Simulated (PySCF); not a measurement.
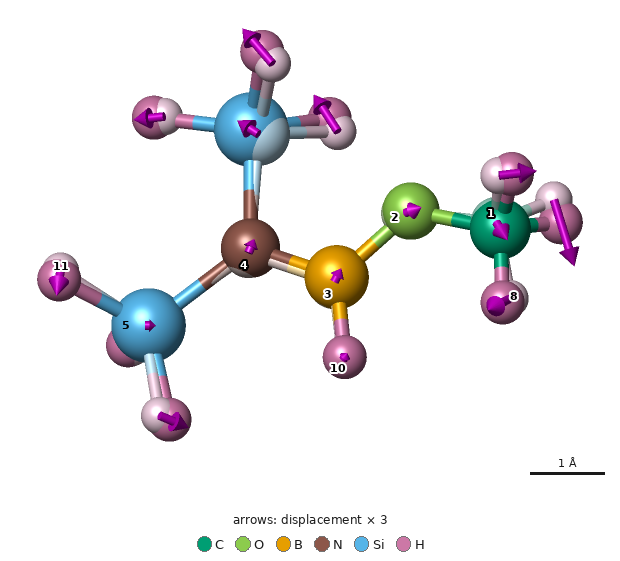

This is a relaxation of CH10BNOSi2. The starting structure is drawn faded, the final one solid; purple arrows show the displacements, 3 times their true length. The two geometries are superimposed by the best rigid fit.

The picture is a ball-and-stick view, seen at a tilt.

The start comes from GFN2-xTB.

Method: PBE0-D3(BJ)/def2-SVP geometry optimisation, gas phase in PySCF 2.14.0, density-fitted response routines. 

> Which element moves most?

Hydrogen: up to 0.32 Å, against 0.13 Å for silicon.

> Describe the change and its energy.

The energy falls by 3.16 kcal/mol in 9 geometry steps. The largest move after the best rigid fit is that of an H atom, 0.32 Å. By element the largest moves are H 0.32 Å, Si 0.13 Å, C 0.11 Å, O 0.09 Å, N 0.07 Å, B 0.07 Å. Among the contacts that change: O–Si 2.659 → 2.857 Å, B–H 1.179 → 1.214 Å, H–Si 1.466 → 1.496 Å, N–Si 1.737 → 1.756 Å. Among the angles between lasting bonds that change: B–N–Si 112.3° → 116.7°, H–Si–H 110.6° → 107.8°, O–B–N 114.0° → 116.8°. Cost: 99 s on 1 thread of AMD EPYC 7R43 64-Core Processor (shared host).
